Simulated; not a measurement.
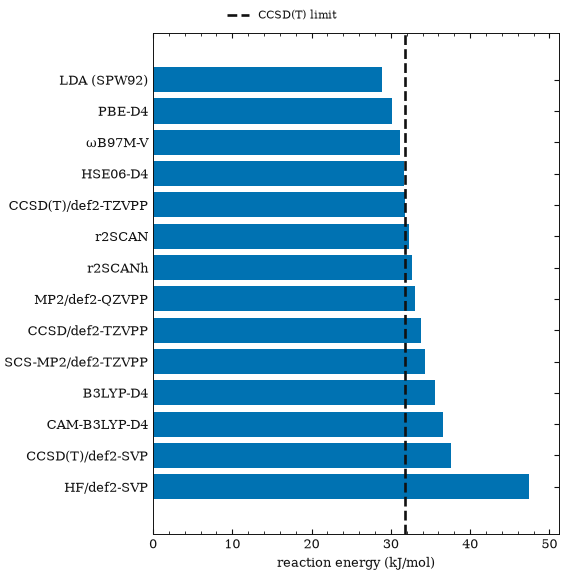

Electronic reaction energy of CH₆AlNSi ([AlH2][N]1C[SiH2]1) + CH₆AlN (C[NH][AlH2]) → CH₇Al₂N (C[N]([AlH2])[AlH2]) + CH₅NSi (C1N[SiH2]1) (SMILES in brackets) at several levels (functionals in def2-TZVPP unless a basis is named), isolated molecules at PBE0-D4 triple-zeta geometries, minima by their frequencies, no zero-point or thermal terms. The line is frozen-core CCSD(T) at the basis limit (MP2 extrapolated from triple and quadruple zeta, plus CCSD(T) less MP2 in a smaller set). No dispersion term is added to r2SCAN and r2SCANh. The distance of CCSD(T)/def2-TZVPP, MP2/def2-QZVPP, CCSD/def2-TZVPP, SCS-MP2/def2-TZVPP, CCSD(T)/def2-SVP and HF/def2-SVP to the limit includes basis error.

Which level comes closest to the line (CCSD(T) limit), and which misses most?

Answer. Closest CCSD(T)/def2-TZVPP (31.7 kJ/mol) and HSE06-D4 (31.7 kJ/mol), against 31.8 kJ/mol; farthest HF/def2-SVP (47.4 kJ/mol).

What do zero-point energy and temperature add?

Answer. Zero-point change −1.6 kJ/mol; at 298.15 K and 1 bar the CCSD(T) limit plus thermal terms gives an enthalpy of reaction of 30.4 and a free energy of 28.9 kJ/mol (harmonic PBE0-D4 modes, ideal gas).
